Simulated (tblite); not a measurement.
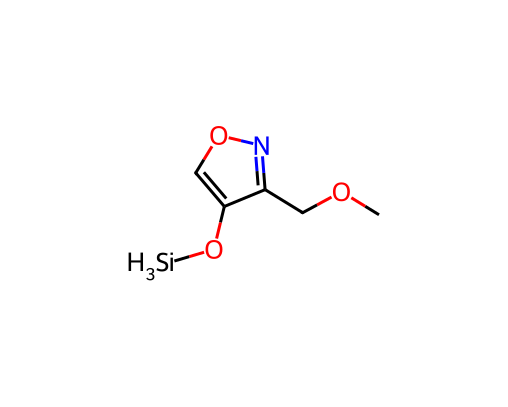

The picture comes from a calculation with tblite.

2D structure.

> Give its SMILES.

COCc1nocc1O[SiH3]

> Give the formula, hydrogens included.

C5H9NO3Si.

> An optimisation with GFN2-xTB gave a structure of which point group?

C1. Other conformers may differ.

The GFN2-xTB harmonic vibrations run behind this (19 atoms in its input) took 1.4 s of wall time on one thread of Arm Neoverse N1, with a peak memory of 0.18 GiB. The host was shared with other jobs.
